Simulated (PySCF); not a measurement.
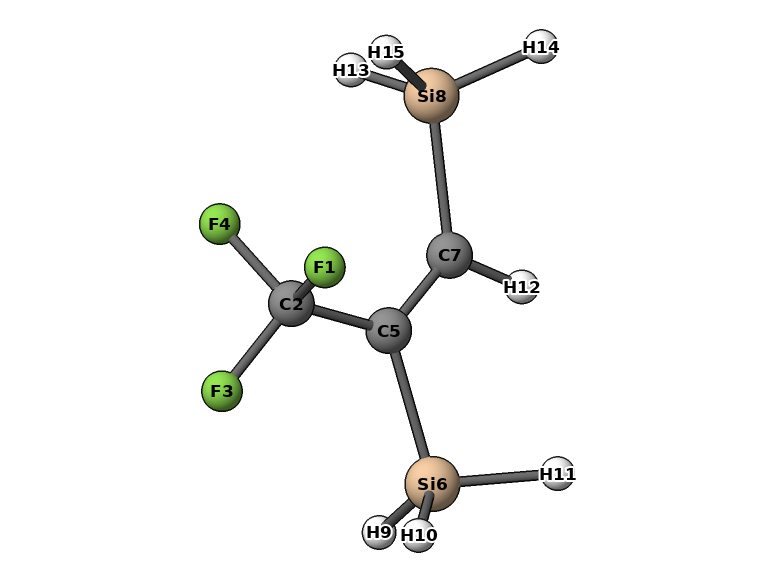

The questions are on isotropic NMR shieldings of the F atoms. Geometry: a frame of a GFN2-xTB molecular-dynamics simulation, not a minimum. Level of theory: GIAO PBE0/pcSseg-1 NMR shielding, non-relativistic, gas phase (PySCF 2.14.0).

List the isotropic NMR shieldings of the F atoms.

```tsv
atom	σ (ppm)
F1	221.4
F3	234.9
F4	239.8
```

The PBE0/pcSseg-1 NMR shielding run behind this (15 atoms in its input) took 67 s of wall time on one thread (processor not recorded).
